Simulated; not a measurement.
# GaP and GaAs mixed: the bands of Ga₈As₃P₅

An alloy of GaP and GaAs with 37.5 % of GaAs (Ga₈As₃P₅, 16 atoms in one periodic arrangement; its atoms are relaxed, its cell lies between those of the end members). It has the zinc-blende structure. The map gives the weight that the alloy's states hold at each wave vector k of the two-atom cell. For this picture levels are drawn 200 meV wide (full width at half height); dark means much weight. Calculated with the LDA functional (a plane-wave cutoff of 420 eV and 4 × 4 × 4 k-points). Zero is the highest filled state on the path.

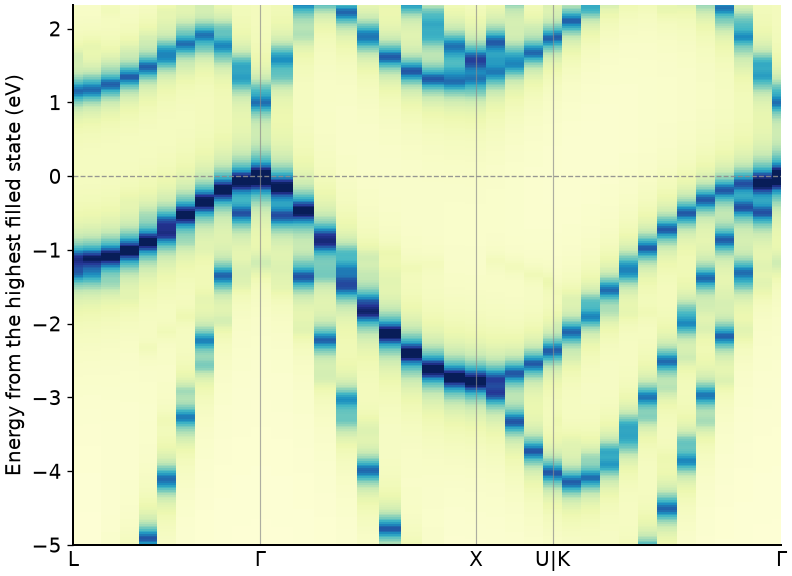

The table counts levels that hold over a fifth of a state; what lies within 0.08 eV is counted together and can hold more than one state. Of the labelled points, Γ has the lowest empty level, at 1.00 eV.

```
point  highest filled level (eV)  small-cell states held  lowest empty level (eV)  small-cell states held 
    L                      −1.10                    0.92                     1.14                     0.88
    Γ                       0.00                    2.84                     1.00                     0.77
    X                      −2.75                    1.97                     1.31                     0.63
    U                      −2.37                    0.95                     1.86                     0.92
    K                      −2.36                    0.93                     1.88                     0.95
```

The functional lowers Γ against X, so which of the two valleys is lower can differ in the real alloy. One arrangement and one direction of each kind are shown; averaging over many would merge split levels into broadened bands. The functional's gaps are too small as a rule. Spin–orbit coupling is left out.

Run time: 80 s on 4 threads of Arm Neoverse V1, shared host (SCF, states at listed k-points and DOS, LDA, Ga8As3P5, 16 atoms, k-mesh 4×4×4, cutoff 420 eV).
